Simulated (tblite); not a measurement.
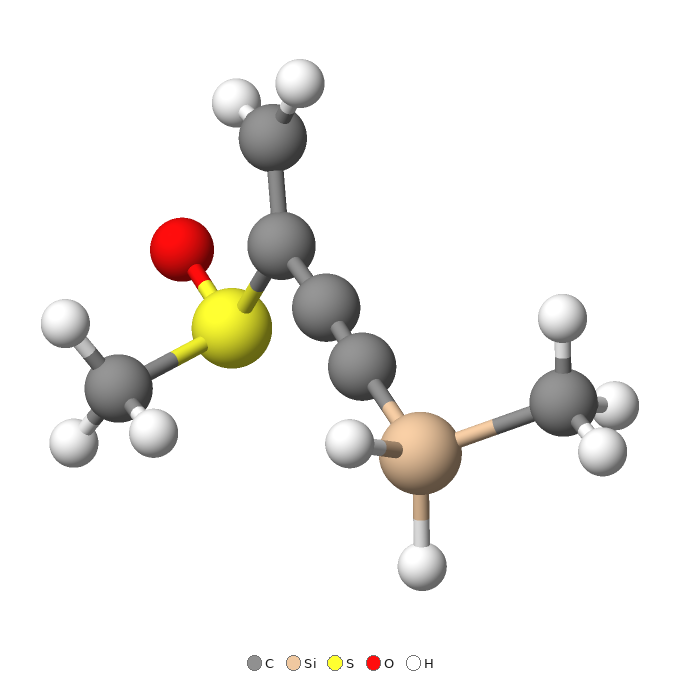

The picture comes from a calculation with tblite.

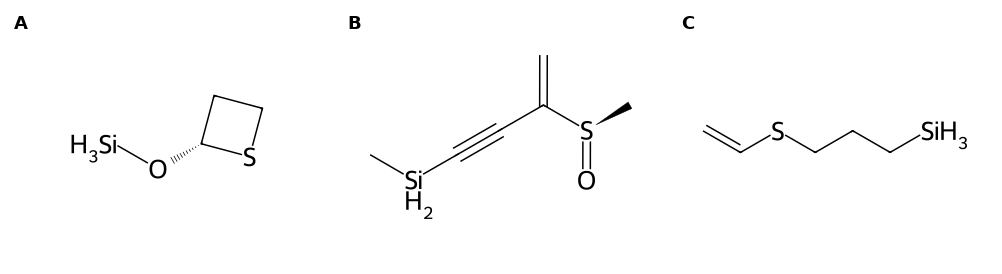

The first picture shows one of the molecules drawn in the second. Which?

Answer. B, `C=C(C#C[SiH2]C)[S@@](C)=O`.

Timing: 3 timed runs behind this (inputs of 14 to 19 atoms) took 0.31 to 0.8 s of wall time each, on one thread of Arm Neoverse V2. The hosts were shared, so the times are rough.
